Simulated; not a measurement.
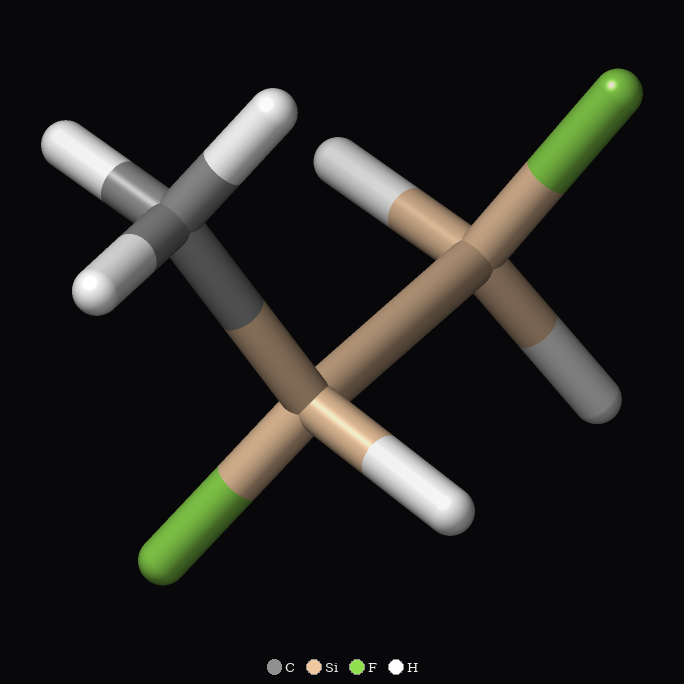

The structure as it stands in the input.

Input:

```yaml
crystal:
  periodic: [false, false, false]
  atoms:
    - {symbol: C, position_ang: [-1.172326, -0.839259, 0.962270]}
    - {symbol: Si, position_ang: [0.466767, 0.003562, 0.729027]}
    - {symbol: F, position_ang: [1.654481, -1.044286, 1.022157]}
    - {symbol: Si, position_ang: [0.760034, 0.771620, -1.478521]}
    - {symbol: F, position_ang: [-0.457110, 1.771358, -1.814604]}
    - {symbol: H, position_ang: [-1.281067, -1.689720, 0.285583]}
    - {symbol: H, position_ang: [-1.284987, -1.195635, 1.988907]}
    - {symbol: H, position_ang: [-1.982353, -0.134040, 0.754702]}
    - {symbol: H, position_ang: [0.620918, 1.121324, 1.699445]}
    - {symbol: H, position_ang: [2.029442, 1.521540, -1.666466]}
    - {symbol: H, position_ang: [0.711499, -0.343465, -2.462099]}
basis:
  gaussian: {orbitals: def2-SVP}
hamiltonian: {xc: {name: r2SCAN}}
md: {timestep: 1 fs, n_steps: 50, ensemble: nvt_langevin, temperature: 500, initial_velocities: maxwell_boltzmann, friction: 0.01, seed: 91}
```

Command:

```sh
dft run in.yaml --threads 4 --pin off --events-out ev --progress --plain --max-ram 10444MiB
```

What the program printed (its end):

```
mean field -22311.70440649 eV, -819.9400135220 hartree, gradient 1.8e-5 eV, S^2 0.000000; 1 other end points of the search recorded, 0 dependent functions left out
the calculation of the forces begins
reference -22311.70441684 eV, -819.9400139026 hartree; 29, 29 occupied and 79, 79 virtual orbitals, 1194 factors
md step    50: t =    50.00 fs  T =   480.5 K  F+E_penalty+E_count = -22311.70440649 eV  E_kin = 0.683234 eV  (28 SCF iters)
Total energy: -22311.70441684 eV, -819.9400139026 hartree
Atom 0 at    -1.159412    -1.211743     0.770636 Å, force     0.757357    -2.203829     1.305827 eV/Å
Atom 1 at     0.330988    -0.075302     0.727082 Å, force     1.858849     0.482009    -0.075235 eV/Å
Atom 2 at     1.800356    -0.908969     1.105068 Å, force    -2.060070     0.908791    -0.433467 eV/Å
Atom 3 at     0.826285     1.012165    -1.465342 Å, force    -1.340657    -1.694266     2.554538 eV/Å
Atom 4 at    -0.447594     2.009185    -1.700879 Å, force     0.382877     0.092183    -0.468417 eV/Å
Atom 5 at    -1.036000    -2.135894     0.115498 Å, force    -0.377285     1.131977     0.334290 eV/Å
Atom 6 at    -1.264661    -1.669332     1.830187 Å, force     0.411600     0.680557    -1.215204 eV/Å
Atom 7 at    -2.112701    -0.705267     0.648568 Å, force    -0.341365     0.297576    -0.570323 eV/Å
Atom 8 at     0.098875     0.994294     1.776478 Å, force     0.163449    -0.351784    -0.073993 eV/Å
Atom 9 at     2.154239     1.553804    -1.545248 Å, force     0.709612     0.850456    -0.227929 eV/Å
Atom 10 at     0.782615    -0.252522    -2.188307 Å, force    -0.164368    -0.193671    -1.130087 eV/Å
Dipole moment:    -0.204053    -0.045629    -0.143934 e Å
```

Self-consistency was reached.

The run behind this (11 atoms in its input) took 97 s (wall time) on 4 threads of Arm Neoverse V1. The host was shared with other jobs. The program was a development build.
